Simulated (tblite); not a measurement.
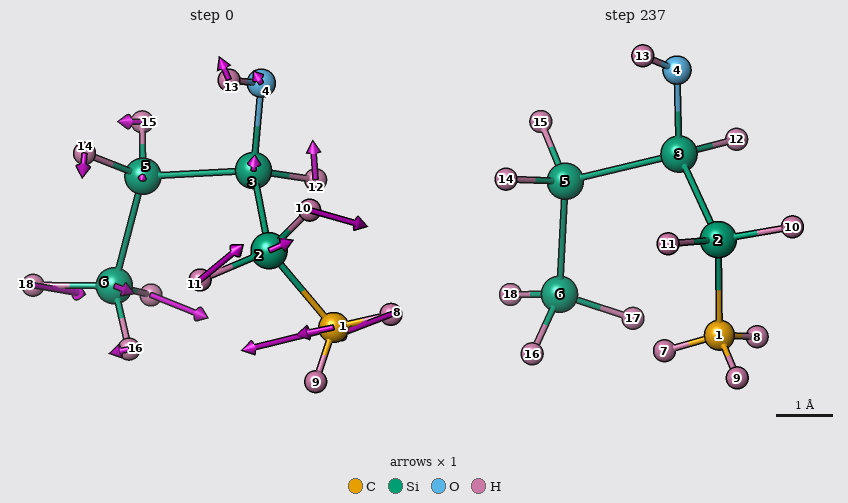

The structure of CH$_{12}$OSi$_{4}$ before (left) and after (right) a relaxation, at one scale. The purple arrows give the displacements, at their true length.

A ball-and-stick model, seen from a free direction.

All numbers below come from tblite, GFN2-xTB geometry optimisation, gas phase. 

Q: What changed between the two?

A: The largest moves after the best rigid fit, 1.78 Å, are those of H7 and H8. Largest moves by element: H 1.78 Å, C 0.73 Å, Si 0.50 Å, O 0.31 Å. Some distances before and after: Si3–Si5 2.212 → 2.334 Å, Si2–Si3 2.216 → 2.320 Å, Si5–Si6 2.218 → 2.309 Å, Si3–O4 1.711 → 1.640 Å. Among the angles between lasting bonds that change: Si3–O4–H13 108.7° → 123.0°, O4–Si3–H12 107.2° → 96.9°, Si3–Si2–H10 106.5° → 116.4°. Among other motions, groups turn about Si5–Si6 by about 50°, Si2–Si3 by about 45°, C1–Si2 by about 45°. The energy falls by 16.3 kcal/mol in 237 geometry steps.

Time and hardware: the GFN2-xTB geometry optimisation behind this (18 atoms in its input) took 2.2 s (wall time) on one thread of Arm Neoverse V1, with a peak memory of 0.18 GiB. The host was shared with other jobs.
